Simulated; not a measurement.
# GeB2I3: one candidate of a structure search, part 3 of 3

Aim: relax a trial structure of GeB2I3 and see where it ends.

DFT PBE, scalar-relativistic, plane waves, PAW. The steps go on from the part before.

## Step 4: Final relaxation

The end of the coarse run is made exact in the group found at a tolerance of 0.06 Å and reduced to its primitive cell.

The input, input.yaml:

```yaml
crystal:
  lattice:
    - [6.2114390957, 0.0, 0.0]
    - [-3.1057195479, 5.379264051, 0.0]
    - [0.0, 0.0, 8.169577494]
  atoms:
    - { symbol: Ge, position: [0.0, 0.0, 0.0] }
    - { symbol: B, position: [0.0, 0.0, 0.2265076226] }
    - { symbol: B, position: [0.0, 0.0, 0.7734923774] }
    - { symbol: I, position: [0.3333333333, 0.6666666667, 0.5] }
    - { symbol: I, position: [0.6666666667, 0.3333333333, 0.5] }
    - { symbol: I, position: [0.0, 0.0, 0.5] }
basis:
  ecutwfc: 420
kpoints:
  mp_grid: { grid: [6, 6, 6] }
hamiltonian:
  xc: pbe
scf:
  occupations: { method: gaussian, width: 0.1 }
output:
  forces: true
  stress: true
  eigenvalues: true
relax:
  adjacent_minimum: "off"
  f_tol: 0.01
  max_steps: 80
  cell: { stress_tol: 0.05 }
```

Command:

```console
dft run input.yaml --threads 1 --pin off --max-ram 2560MiB --backend cpu --events-out ev --progress --plain --runs-dir out
```

The log of the run:

```text
Warning: RAYON_NUM_THREADS=1 ignored (pool sized by the plan → 1); use --threads N
Engine: dft, aarch64-unknown-linux-gnu
Pseudopotentials: kind: paw
Pseudopotential: Ge, paw, valence charge 14, recommended cutoff 420 eV (normal), Ge.paw
Pseudopotential: B, paw, valence charge 3, recommended cutoff 420 eV (normal), B.paw
Pseudopotential: I, paw, valence charge 17, recommended cutoff 420 eV (normal), I.paw
Functional definition: PBE
  parameter kappa = 0.804
  parameter beta = 0.06672455060314922
  exchange = pbe_x(kappa = kappa, mu = beta*pi^2/3)
  correlation = pbe_c(beta = beta)
Crystal: 6 atoms, lattice volume = 272.970 Å³
Basis set: ecut = 420 eV, 5385 PW (Γ), exchange–correlation on 90×90×120 points (8 copies of the dense FFT grid, shifted against one another)
Bands: 43, of which v1, the nominal top of the filled ones, is band 36 counted from 1 (35 counted from 0)
Symmetry: 24 space group operations
Space group: P6/mmm (ITA 191), of the structure as read, at distance tolerance 6.5e-5 Å
k-points: 28 of 216
Non-local potential: Ge, projectors of the file, l = 0: 2, l = 1: 2, l = 2: 3, l = 3: 1
Non-local potential: B, projectors of the file, l = 0: 2, l = 1: 2, l = 2: 1
Non-local potential: I, projectors of the file, l = 0: 2, l = 1: 2, l = 2: 2, l = 3: 2
PAW form: soft (Blöchl's): semilocal exchange-correlation on the pseudo side does not see the compensation charge
PAW one-centre angular grid: Ge, 590 points (default); XC on 64 Gauss nodes
PAW one-centre angular grid: B, 110 points (default); XC on 64 Gauss nodes
PAW one-centre angular grid: I, 590 points (default); XC on 64 Gauss nodes
Initial density: superposition of atomic densities (neutral atoms: chi_scale 0, normalization atom), corrected by the library's trained network
Initial wavefunctions: pseudopotential atomic-orbital guess
Functional: x = pbe(κ = 0.804, μ = 0.2195149727645171), c = pbe(β = 0.06672455060314922)
SCF iter   1: F=—  HF=-27136.387660 eV  |F-HF|=—  |Δ(HF+E_count)|=         —  Δρ=6.16e-3  dr2=3.48e-1  ethr=1.77e-3  ⟨swp⟩=9.9  Hψ=5589  notcnv=0
preconditioner: auto → LDOS  [metal: Δε(μ)=0.086 eV  Ē_g=7.806 eV  σ=0.100 eV  W_gap=0.43  n_scr=52 (ndim 8)  ℏωp=12.5 eV  f_vac=0.332  D(μ)=3.53/eV (n_scr^D=20)  β→1.0]
SCF iter   2: F=—  HF=-27136.399002 eV  |F-HF|=—  |Δ(HF+E_count)|=   1.13e-2  Δρ=7.89e-3  dr2=1.15e0  ethr=4.91e-4  ⟨swp⟩=3.0  Hψ=2043  notcnv=0  defer=45  recentre
SCF iter   3: F=—  HF=-27136.339293 eV  |F-HF|=—  |Δ(HF+E_count)|=   5.97e-2  Δρ=2.69e-3  dr2=9.75e-2  ethr=4.91e-4  ⟨swp⟩=2.9  Hψ=1582  notcnv=0  defer=45
SCF iter   4: F=—  HF=-27136.326563 eV  |F-HF|=—  |Δ(HF+E_count)|=   1.27e-2  Δρ=6.55e-4  dr2=5.09e-3  ethr=1.37e-4  ⟨swp⟩=1.3  Hψ=1436  notcnv=0  defer=45
SCF iter   5: F=—  HF=-27136.326224 eV  |F-HF|=—  |Δ(HF+E_count)|=   3.39e-4  Δρ=1.78e-4  dr2=1.03e-4  ethr=7.17e-6  ⟨swp⟩=1.8  Hψ=1307  notcnv=0  defer=45
SCF iter   6: F=—  HF=-27136.326191 eV  |F-HF|=—  |Δ(HF+E_count)|=   3.26e-5  Δρ=5.27e-5  dr2=7.08e-6  ethr=1.46e-7  ⟨swp⟩=2.9  Hψ=2438  notcnv=0  defer=45
SCF iter   7: F=—  HF=-27136.326240 eV  |F-HF|=—  |Δ(HF+E_count)|=   4.89e-5  Δρ=1.46e-5  dr2=9.56e-7  ethr=9.98e-9  ⟨swp⟩=2.0  Hψ=1734  notcnv=0  defer=45
SCF iter   8: F=-27136.326241 eV  HF=-27136.326241 eV  |F-HF|=2.58e-8  |Δ(HF+E_count)|=   3.91e-7  Δρ=2.85e-6  dr2=4.79e-8  ethr=1.41e-10  ⟨swp⟩=11.9  Hψ=6413  notcnv=0
SCF 1 converged in 8 iterations: F = -27136.326241 eV  dr2 = 4.79e-8
relax step   1: F+E_penalty+E_count = -27136.32624072 eV  Δ(F+E_penalty+E_count) = +0.000e0 eV  max|allowed force component| = 2.127e-2 eV/Å  Δτ_max = 0.0000 Å  P = +0.205 GPa  Ω = 272.970 Å³  (8 SCF iters, dr2 threshold 1.00e-7 eV, accepted)
Crystal: 6 atoms, lattice volume = 275.252 Å³
Basis set: ecut = 420 eV, 5391 PW (Γ), exchange–correlation on 90×90×120 points (8 copies of the dense FFT grid, shifted against one another)
Initial density: handed on by an earlier stage of this run
Initial wavefunctions: those handed on with the density
iter 1 solved again at ethr=3.87e-5 eV; its pass at ethr=3.10e-3 eV (dr2=2.74e-2 eV) is discarded
SCF iter   1: F=—  HF=-27136.330584 eV  |F-HF|=—  |Δ(HF+E_count)|=         —  Δρ=1.24e-3  dr2=2.78e-2  ethr=3.87e-5  ⟨swp⟩=2.0  Hψ=5339  notcnv=0
preconditioner: auto → LDOS  [metal: Δε(μ)=0.053 eV  Ē_g=7.896 eV  σ=0.100 eV  W_gap=0.29  n_scr=52 (ndim 8)  ℏωp=12.5 eV  f_vac=0.335  D(μ)=5.49/eV (n_scr^D=22)  β→1.0]
SCF iter   2: F=—  HF=-27136.328298 eV  |F-HF|=—  |Δ(HF+E_count)|=   2.29e-3  Δρ=2.50e-4  dr2=6.50e-4  ethr=3.87e-5  ⟨swp⟩=1.0  Hψ=1204  notcnv=0
SCF iter   3: F=—  HF=-27136.328286 eV  |F-HF|=—  |Δ(HF+E_count)|=   1.22e-5  Δρ=7.08e-5  dr2=2.48e-5  ethr=9.15e-7  ⟨swp⟩=2.0  Hψ=1703  notcnv=0
SCF iter   4: F=—  HF=-27136.328323 eV  |F-HF|=—  |Δ(HF+E_count)|=   3.70e-5  Δρ=4.77e-5  dr2=5.31e-6  ethr=3.49e-8  ⟨swp⟩=2.2  Hψ=1794  notcnv=0
SCF iter   5: F=—  HF=-27136.328319 eV  |F-HF|=—  |Δ(HF+E_count)|=   4.61e-6  Δρ=1.04e-5  dr2=4.13e-7  ethr=7.48e-9  ⟨swp⟩=2.0  Hψ=1774  notcnv=0
SCF iter   6: F=-27136.328318 eV  HF=-27136.328318 eV  |F-HF|=8.43e-9  |Δ(HF+E_count)|=   1.42e-7  Δρ=1.90e-6  dr2=1.56e-8  ethr=1.72e-10  ⟨swp⟩=7.9  Hψ=5465  notcnv=0
SCF 2 converged in 6 iterations: F = -27136.328318 eV  dr2 = 1.56e-8
relax step   2: F+E_penalty+E_count = -27136.32831837 eV  Δ(F+E_penalty+E_count) = -2.078e-3 eV  max|allowed force component| = 3.120e-2 eV/Å  Δτ_max = 0.0004 Å  P = +0.108 GPa  Ω = 275.252 Å³  energy of the carried Pulay correction = -3.292e-4 eV  (6 SCF iters, dr2 threshold 1.22e-7 eV, accepted)
Crystal: 6 atoms, lattice volume = 278.653 Å³
Basis set: ecut = 420 eV, 5415 PW (Γ), exchange–correlation on 90×90×120 points (8 copies of the dense FFT grid, shifted against one another)
iter 1 solved again at ethr=1.19e-4 eV; its pass at ethr=3.10e-3 eV (dr2=8.42e-2 eV) is discarded
SCF iter   1: F=—  HF=-27136.335843 eV  |F-HF|=—  |Δ(HF+E_count)|=         —  Δρ=2.09e-3  dr2=8.39e-2  ethr=1.19e-4  ⟨swp⟩=1.0  Hψ=5737  notcnv=0
preconditioner: auto → LDOS  [metal: Δε(μ)=0.054 eV  Ē_g=7.876 eV  σ=0.100 eV  W_gap=0.30  n_scr=52 (ndim 8)  ℏωp=12.4 eV  f_vac=0.338  D(μ)=6.23/eV (n_scr^D=40)  β→1.0]
SCF iter   2: F=—  HF=-27136.329409 eV  |F-HF|=—  |Δ(HF+E_count)|=   6.43e-3  Δρ=3.37e-4  dr2=6.98e-4  ethr=1.18e-4  ⟨swp⟩=1.0  Hψ=1204  notcnv=0
SCF iter   3: F=—  HF=-27136.329479 eV  |F-HF|=—  |Δ(HF+E_count)|=   7.01e-5  Δρ=1.45e-4  dr2=7.92e-5  ethr=9.83e-7  ⟨swp⟩=2.0  Hψ=1785  notcnv=0
SCF iter   4: F=—  HF=-27136.329458 eV  |F-HF|=—  |Δ(HF+E_count)|=   2.07e-5  Δρ=6.68e-5  dr2=1.42e-5  ethr=1.12e-7  ⟨swp⟩=2.0  Hψ=1789  notcnv=0
SCF iter   5: F=—  HF=-27136.329477 eV  |F-HF|=—  |Δ(HF+E_count)|=   1.88e-5  Δρ=2.73e-5  dr2=3.27e-6  ethr=2.01e-8  ⟨swp⟩=2.0  Hψ=1632  notcnv=0
SCF iter   6: F=—  HF=-27136.329476 eV  |F-HF|=—  |Δ(HF+E_count)|=   1.23e-6  Δρ=6.26e-6  dr2=1.51e-7  ethr=4.60e-9  ⟨swp⟩=2.1  Hψ=1719  notcnv=0
SCF iter   7: F=-27136.329476 eV  HF=-27136.329476 eV  |F-HF|=4.13e-9  |Δ(HF+E_count)|=   6.16e-8  Δρ=1.10e-6  dr2=4.65e-9  ethr=8.57e-11  ⟨swp⟩=7.7  Hψ=5422  notcnv=0
SCF 3 converged in 7 iterations: F = -27136.329476 eV  dr2 = 4.65e-9
relax step   3: F+E_penalty+E_count = -27136.32947592 eV  Δ(F+E_penalty+E_count) = -1.158e-3 eV  max|allowed force component| = 9.257e-3 eV/Å  Δτ_max = 0.0019 Å  P = -0.008 GPa  Ω = 278.653 Å³  energy of the carried Pulay correction = -8.149e-4 eV  (7 SCF iters, dr2 threshold 6.08e-8 eV, accepted)
Crystal: 6 atoms, lattice volume = 278.922 Å³
iter 1 solved again at ethr=1.33e-6 eV; its pass at ethr=3.10e-3 eV (dr2=9.43e-4 eV) is discarded
SCF iter   1: F=—  HF=-27136.329570 eV  |F-HF|=—  |Δ(HF+E_count)|=         —  Δρ=2.36e-4  dr2=8.92e-4  ethr=1.33e-6  ⟨swp⟩=2.3  Hψ=5670  notcnv=0
preconditioner: auto → LDOS  [metal: Δε(μ)=0.044 eV  Ē_g=7.853 eV  σ=0.100 eV  W_gap=0.24  n_scr=52 (ndim 8)  ℏωp=12.4 eV  f_vac=0.338  D(μ)=5.21/eV (n_scr^D=22)  β→1.0]
SCF iter   2: F=—  HF=-27136.329501 eV  |F-HF|=—  |Δ(HF+E_count)|=   6.89e-5  Δρ=4.49e-5  dr2=2.65e-5  ethr=1.26e-6  ⟨swp⟩=1.0  Hψ=1204  notcnv=0
SCF iter   3: F=—  HF=-27136.329518 eV  |F-HF|=—  |Δ(HF+E_count)|=   1.69e-5  Δρ=1.82e-5  dr2=1.84e-6  ethr=3.74e-8  ⟨swp⟩=2.0  Hψ=1782  notcnv=0
SCF iter   4: F=—  HF=-27136.329534 eV  |F-HF|=—  |Δ(HF+E_count)|=   1.60e-5  Δρ=3.65e-6  dr2=4.68e-8  ethr=2.60e-9  ⟨swp⟩=2.0  Hψ=1776  notcnv=0
SCF iter   5: F=-27136.329534 eV  HF=-27136.329534 eV  |F-HF|=1.89e-10  |Δ(HF+E_count)|=   5.69e-9  Δρ=1.17e-6  dr2=5.67e-9  ethr=1.20e-11  ⟨swp⟩=7.3  Hψ=5066  notcnv=0
SCF 4 converged in 5 iterations: F = -27136.329534 eV  dr2 = 5.67e-9
relax step   4: F+E_penalty+E_count = -27136.32953357 eV  Δ(F+E_penalty+E_count) = -5.765e-5 eV  max|allowed force component| = 4.380e-3 eV/Å  Δτ_max = 0.0011 Å  P = +0.004 GPa  Ω = 278.922 Å³  energy of the carried Pulay correction = -8.531e-4 eV  (5 SCF iters, dr2 threshold 8.50e-9 eV, accepted)
Initial wavefunctions: pseudopotential atomic-orbital guess (no wavefunctions were taken with the density)
iter 1 solved again at ethr=1.46e-6 eV; its pass at ethr=3.10e-3 eV (dr2=1.03e-3 eV) is discarded
SCF iter   1: F=—  HF=-27136.310796 eV  |F-HF|=—  |Δ(HF+E_count)|=         —  Δρ=4.56e-4  dr2=1.93e-4  ethr=1.46e-6  ⟨swp⟩=3.1  Hψ=8513  notcnv=0
preconditioner: auto → LDOS  [metal: Δε(μ)=0.013 eV  Ē_g=7.826 eV  σ=0.100 eV  W_gap=0.07  n_scr=52 (ndim 8)  ℏωp=12.4 eV  f_vac=0.338  D(μ)=4.98/eV (n_scr^D=22)  β→1.0]
SCF iter   2: F=—  HF=-27136.330463 eV  |F-HF|=—  |Δ(HF+E_count)|=   1.97e-2  Δρ=1.17e-4  dr2=2.67e-4  ethr=2.71e-7  ⟨swp⟩=3.6  Hψ=2246  notcnv=0
SCF iter   3: F=—  HF=-27136.329165 eV  |F-HF|=—  |Δ(HF+E_count)|=   1.30e-3  Δρ=7.19e-5  dr2=4.43e-5  ethr=2.71e-7  ⟨swp⟩=2.0  Hψ=1381  notcnv=0
SCF iter   4: F=—  HF=-27136.330098 eV  |F-HF|=—  |Δ(HF+E_count)|=   9.33e-4  Δρ=3.29e-5  dr2=5.19e-6  ethr=6.24e-8  ⟨swp⟩=2.0  Hψ=1548  notcnv=0
SCF iter   5: F=—  HF=-27136.330427 eV  |F-HF|=—  |Δ(HF+E_count)|=   3.28e-4  Δρ=1.08e-5  dr2=5.29e-7  ethr=7.31e-9  ⟨swp⟩=2.6  Hψ=1795  notcnv=0
SCF iter   6: F=—  HF=-27136.330431 eV  |F-HF|=—  |Δ(HF+E_count)|=   4.79e-6  Δρ=1.69e-6  dr2=2.89e-8  ethr=7.45e-10  ⟨swp⟩=2.0  Hψ=1771  notcnv=0
SCF iter   7: F=—  HF=-27136.330431 eV  |F-HF|=—  |Δ(HF+E_count)|=   1.79e-8  Δρ=5.69e-7  dr2=3.84e-9  ethr=4.06e-11  ⟨swp⟩=2.0  Hψ=1782  notcnv=0
SCF iter   8: F=—  HF=-27136.330431 eV  |F-HF|=—  |Δ(HF+E_count)|=  3.27e-11  Δρ=1.24e-7  dr2=1.18e-10  ethr=5.41e-12  ⟨swp⟩=2.0  Hψ=1552  notcnv=0
SCF iter   9: F=-27136.330431 eV  HF=-27136.330431 eV  |F-HF|=7.28e-12  |Δ(HF+E_count)|=  5.53e-10  Δρ=2.11e-8  dr2=1.03e-12  ethr=1.00e-12  ⟨swp⟩=7.2  Hψ=4829  notcnv=0
SCF 5 converged in 9 iterations: F = -27136.330431 eV  dr2 = 1.03e-12
relax step   5: F+E_penalty+E_count = -27136.33043132 eV  Δ(F+E_penalty+E_count) = -8.978e-4 eV  max|allowed force component| = 4.349e-3 eV/Å  Δτ_max = 0.0000 Å  P = +0.006 GPa  Ω = 278.922 Å³  stress off target by 8.07e-3 GPa  SCF on the basis re-selected at this cell (its energy is not comparable with the rows above)  (9 SCF iters)
basis re-selected at this cell: Δ(F+E_penalty+E_count) = -8.978e-4 eV, ΔP = +0.002 GPa vs the last step (what re-selecting the basis moved, of the pressure what is left beyond the Pulay correction that the steps carried, after the strain that the cell walked since its last selection, with what the two solves' SCF thresholds leave and, on support functions, any second-order correction that the steps lacked; it is no measure of the basis error at this ecutwfc). This SCF's stress stands 8.07e-3 GPa from its target on what of the cell is left free (relax.cell.stress_tol is 5.00e-2 GPa) and its largest allowed force component is 4.35e-3 eV/Å (relax.f_tol is 1.00e-2 eV/Å): within both
SCF converged after 9 iterations
Free energy (F): -27136.330431 eV
Harris-Foulkes:  -27136.330431 eV  (|F-HF|=7.28e-12)
Internal energy: -27136.304905 eV  (E = F + TS)
E sigma→0 (E₀):  -27136.317668 eV
Entropy (-TS):   -0.025526 eV (-4.254 meV/atom)
Fermi energy:    1.120794 eV
--- Per-component energies (eV) ---
  E_band       = -1652.925296
  E_kinetic    = 754.992892
  E_local      = -12264.810424  (includes V_loc(G=0)·N_el)
  E_nonlocal   = 170.589366
  E_hartree    = 5879.210253
  E_xc         = -513.662832
  E_vxc        = -512.475379  (∫ρ·V_xc dr)
  E_paw        = -16620.875912  (= ΣΔE_a)
  E_vpaw       = -1559.642569  (= ΣTr[D̂ρ^β])
  E_aug_tail   = 0.000285  (compensation charges beyond the density's cutoff)
  E_ewald      = -4541.748533
  E_smearing   = -0.025526  (= −TS)
  E_closure    = 0.000000  (closes the sum)
  Σ components = -27136.330431   (vs F -27136.330431, Δ=0.00e0)
--- Forces (eV/Å), atoms counted from 1 ---
  atom   1  Ge     0.00000000     0.00000000     0.00000000
  atom   2  B      0.00000000     0.00000000     0.00434874
  atom   3  B     -0.00000000    -0.00000000    -0.00434874
  atom   4  I      0.00000000     0.00000000    -0.00000000
  atom   5  I     -0.00000000    -0.00000000     0.00000000
  atom   6  I      0.00000000     0.00000000     0.00000000
  max |Σ_I F_I| component: 1.73e-18 eV/Å
--- Stress (GPa, compression-positive) ---
        0.008072       0.000000      -0.000000
        0.000000       0.008072      -0.000000
       -0.000000      -0.000000       0.000965
  P = ⅓ Tr σ = 0.0057 GPa (0.057 kbar)
--- Band table (eV; the first three rows and the last of 28) ---
  k-point 0: bands = ["-45.1444", "-45.0753", "-45.0753", "-44.9026", "-44.9026", "-43.3124", "-43.3124", "-43.3101", "-43.3101", "-43.1632", "-43.1632", "-43.1624", "-43.1624", "-43.1137", "-43.1114", "-22.7012", "-22.5244", "-22.5244", "-22.5128", "-22.5128", "-12.9274", "-10.7418", "-10.0178", "-7.8614", "-6.5458", "-3.3236", "-2.6398", "-2.6398", "-1.4988", "-1.4988", "-0.4829", "0.0528", "0.4990", "0.9197", "0.9197", "1.8538", "1.8538", "2.0725", "2.0725", "5.4428", "6.6294", "6.6294", "7.0889"]
  k-point 1: bands = ["-45.1444", "-45.0753", "-45.0753", "-44.9026", "-44.9026", "-43.3124", "-43.3124", "-43.3101", "-43.3101", "-43.1632", "-43.1632", "-43.1624", "-43.1624", "-43.1137", "-43.1114", "-22.7012", "-22.5244", "-22.5244", "-22.5128", "-22.5128", "-12.9268", "-10.7417", "-10.0178", "-7.9362", "-6.3497", "-3.6319", "-2.6336", "-2.6336", "-1.4987", "-1.4987", "-0.4855", "0.4253", "0.4983", "0.8082", "0.8082", "1.7228", "1.7228", "2.4275", "2.4275", "5.4949", "6.3079", "6.3079", "6.3610"]
  k-point 2: bands = ["-45.1444", "-45.0753", "-45.0753", "-44.9026", "-44.9026", "-43.3124", "-43.3124", "-43.3101", "-43.3101", "-43.1632", "-43.1632", "-43.1624", "-43.1624", "-43.1137", "-43.1114", "-22.7012", "-22.5244", "-22.5244", "-22.5128", "-22.5128", "-12.9256", "-10.7415", "-10.0178", "-8.0549", "-5.8901", "-4.2693", "-2.6210", "-2.6210", "-1.4985", "-1.4985", "-0.4905", "0.4969", "0.6275", "0.6275", "1.1984", "1.6601", "1.6601", "2.9571", "2.9571", "5.0502", "5.6883", "5.6883", "5.9727"]
  k-point 27: bands = ["-45.1444", "-45.0753", "-45.0753", "-44.9026", "-44.9026", "-43.3133", "-43.3113", "-43.3113", "-43.3092", "-43.1633", "-43.1628", "-43.1628", "-43.1623", "-43.1125", "-43.1125", "-22.7012", "-22.5244", "-22.5244", "-22.5128", "-22.5128", "-12.8192", "-10.5330", "-10.5330", "-8.0946", "-5.4989", "-4.7104", "-2.4999", "-2.4999", "-1.6315", "-0.3111", "-0.3111", "0.5670", "0.5670", "0.7121", "0.7121", "1.2650", "1.7073", "3.1132", "3.1132", "4.5543", "5.2865", "5.2865", "7.2624"]
--- Relaxed structure (4 steps of the walk, 4 accepted, 1 SCFs on fresh bases) ---
  F+E_penalty+E_count = -27136.33043132 eV   max|allowed force component| = 4.349e-3 eV/Å   (the final SCF, on the basis selected at the relaxed cell)
  cell:  # Å, volume = 278.9221 Å³
    - [6.278672029172924, 2.9179902816567534e-11, -3.903435047319761e-33]
    - [-3.1393360146117324, 5.437489479279953, 1.0999445692195363e-33]
    - [-5.09355672130233e-33, -1.293601706997417e-33, 8.16990013662079]
  atoms:
    - { symbol: Ge, position: [-9.520105080066117e-37, -1.0193867570281711e-35, 1.327121473885006e-20] }
    - { symbol: B, position: [-7.770638421164178e-35, -1.2431545813252818e-36, 0.2268201204794126] }
    - { symbol: B, position: [3.5982939962003796e-35, -1.2431545819353564e-36, 0.7731798795205873] }
    - { symbol: I, position: [0.33333333333333337, 0.6666666666666669, 0.5] }
    - { symbol: I, position: [0.6666666666666669, 0.3333333333333334, 0.5] }
    - { symbol: I, position: [4.7518333674567957e-35, -1.4669224064814055e-35, 0.5] }
```

Run time: 86 s. Hardware: 1 thread of Arm Neoverse V2, shared host; peak memory 0.64 GiB.

The steps of the relaxation:

| step | energy from step 1 (eV/cell) | largest force component (eV/Å) | pressure (GPa) | volume (Å³) |
| --- | --- | --- | --- | --- |
| 1 | 0.0000 | 0.0213 | 0.20 | 272.97 |
| 2 | -0.0021 | 0.0312 | 0.11 | 275.25 |
| 3 | -0.0032 | 0.0093 | -0.01 | 278.65 |
| 4 | -0.0033 | 0.0044 | 0.00 | 278.92 |
| 5 | -0.0042 | 0.0043 | 0.01 | 278.92 |

Step 1 is the start. Step 5 repeats the geometry before it on a plane-wave basis chosen anew for that cell, so its energy need not be comparable with the rows above.

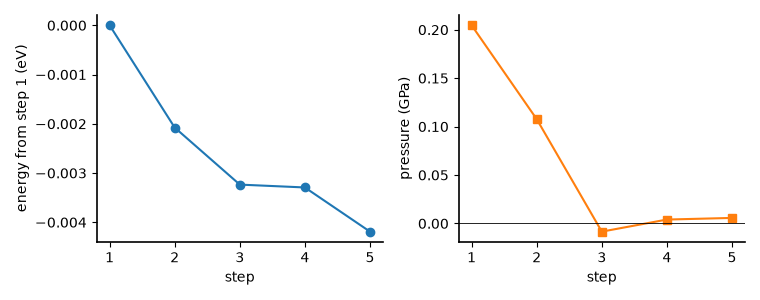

Energy and pressure along the relaxation.

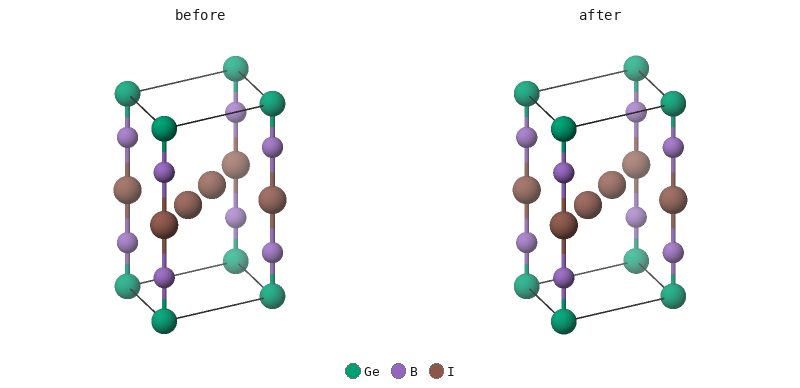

Before and after, at one scale. The change is too small to see at this scale.

|  | before | after | change |
| --- | --- | --- | --- |
| a (Å) | 6.211 | 6.279 | +1.1 % |
| b (Å) | 6.211 | 6.279 | +1.1 % |
| c (Å) | 8.170 | 8.170 | 0.0 % |
| volume (Å³/atom) | 45.49 | 46.49 | +2.2 % |
| shortest distance (Å) | 1.850 | 1.853 | +0.1 % |
| space group (0.01 Å) | P6/mmm | P6/mmm | same |

Forces and stress were held to the start's 24 operations: a distortion of lower symmetry was not tested.

## Step 5: Changing settings: dispersion d3bj, occupations.method fermi_dirac, occupations.width 0.2

The input, input.yaml:

```yaml
crystal:
  lattice:
    - [6.2786720292, 0.0, 0.0]
    - [-3.1393360146, 5.4374894793, 0.0]
    - [0.0, 0.0, 8.1699001366]
  atoms:
    - { symbol: Ge, position: [0.0, 0.0, 0.0] }
    - { symbol: B, position: [0.0, 0.0, 0.2268201205] }
    - { symbol: B, position: [0.0, 0.0, 0.7731798795] }
    - { symbol: I, position: [0.3333333333, 0.6666666667, 0.5] }
    - { symbol: I, position: [0.6666666667, 0.3333333333, 0.5] }
    - { symbol: I, position: [0.0, 0.0, 0.5] }
basis:
  ecutwfc: 420
kpoints:
  mp_grid: { grid: [6, 6, 6] }
hamiltonian:
  xc: pbe
  dispersion: d3bj
scf:
  occupations: { method: fermi_dirac, width: 0.2 }
output:
  forces: true
  eigenvalues: true
  stress: true
```

Command:

```console
dft run input.yaml --threads 1 --pin off --max-ram 2560MiB --backend cpu --events-out ev --progress --plain --runs-dir out
```

The log of the run (excerpt; [...] marks lines left out):

```text
Warning: RAYON_NUM_THREADS=1 ignored (pool sized by the plan → 1); use --threads N
band count auto-derived: 46 (N_el = 71.0; filled up to band 36; 43 by the electrons, moments and atoms)
[...]
[... 3 set-up lines as earlier in the session ...]
[...]
  atom   3  B      0.00000000     0.00000000    -0.23854371
  atom   4  I      0.00000000    -0.00000000     0.00000000
  atom   5  I      0.00000000     0.00000000     0.00000000
  atom   6  I      0.00000000     0.00000000     0.00000000
[...]
--- Stress (GPa, compression-positive) ---
       -0.228908      -0.000000       0.000000
       -0.000000      -0.228908       0.000000
        0.000000       0.000000       0.891993
  P = ⅓ Tr σ = 0.1447 GPa (1.447 kbar)
--- Band table (eV; the first three rows and the last of 28) ---
[...]
```

It took 16 s on 1 thread of Arm Neoverse V2, shared host; peak memory 0.62 GiB.

```
    run     ending                                           energy change  pressure (GPa)  gap (eV)  force (eV/Å)  cycles  time
 step 4  converged                                                       0             0.0      0.00          0.00       -  86 s
variant  converged  -176.2 meV/atom (σ→0) (offset of the dispersion model)             0.1      0.00          0.24       7  16 s
```

Changing the dispersion term and smearing moves the energy by -176.2 meV/atom (σ→0 values), and the largest force goes from 0.00 to 0.24 eV/Å.

## Step 6: Summary of results

The summary covers parts 1 to 3. Changes of volume or cell count from the first structure of part 1.

```
                              quantity                                                                       value
symmetry at the end (tolerance 0.05 Å)                                                space group P6/mmm (No. 191)
                     conventional cell  a = 6.279 Å, b = 6.279 Å, c = 8.170 Å, α = 90.00°, β = 90.00°, γ = 120.00°
                                volume                                                               46.49 Å³/atom
              energy over the elements                                                               +1.54 eV/atom
                       gap on the mesh                                                                none (metal)
```

The space group P6/mmm (No. 191) is kept, and the volume per atom grows by 41.3 % from the first guess. With a positive formation energy it can't be a ground state. No finished test with a distortion of lower symmetry is shown, so the end may be a saddle point. Spin-orbit coupling is left out for I. Spin polarisation is off in the runs that give these values; a magnetic solution could lie lower.
